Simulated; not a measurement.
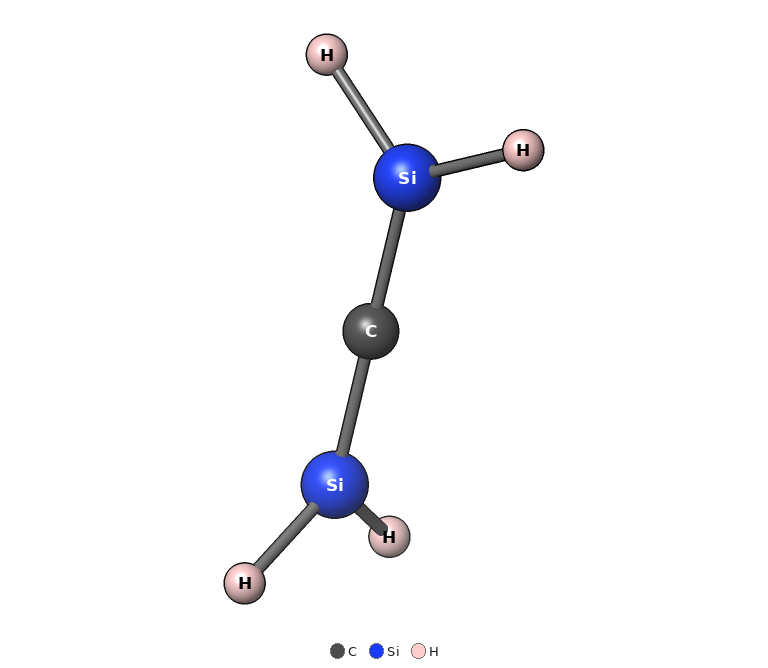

The computed structure is the end point of a PBE0-D4/def2-TZVP optimisation. No frequency run is at hand to confirm it as a minimum. Properties computed with RKS PBE0-D4/def2-TZVPP.

**Estimate the HOMO energy (Kohn–Sham orbital).**

−6.66 eV.

**What is the LUMO energy (Kohn–Sham orbital)?**

−1.56 eV.

**What is the dispersion correction?**

−12.9 kJ/mol.

The PBE0-D4/def2-TZVPP run behind this (7 atoms in its input) took 2.2 s of wall time on 2 threads of Arm Neoverse V2. The host was shared with other jobs. The program was a development build.
